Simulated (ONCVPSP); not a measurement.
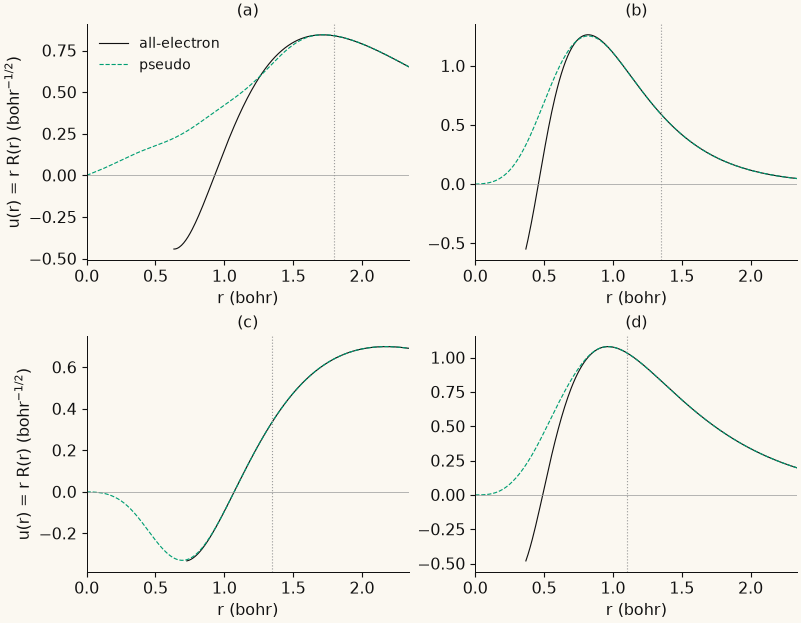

Pseudo-waves (dashed) against the all-electron radial functions (solid). Dotted lines mark the matching radii. The all-electron curves start outside the innermost oscillations, which aren't drawn.

ONCVPSP 4.0.1, PBE, scalar-relativistic. The levels are (a) -19.37 eV, (b) -116.83 eV, (c) -6.67 eV, (d) -39.62 eV.

### Identify the atom and the shell in each panel.

Astatine (At), core [Kr] 4d10 4f14 5s2, valence 5p6 5d10 6s2 6p5 (neutral): (a) 6s, (b) 5p, (c) 6p, (d) 5d.

### Are the pseudo-waves norm-conserving?

Yes. The ONCV scheme keeps the all-electron norm inside the radius.

The ONCVPSP run behind this took 5.9 s on one thread (processor not recorded).
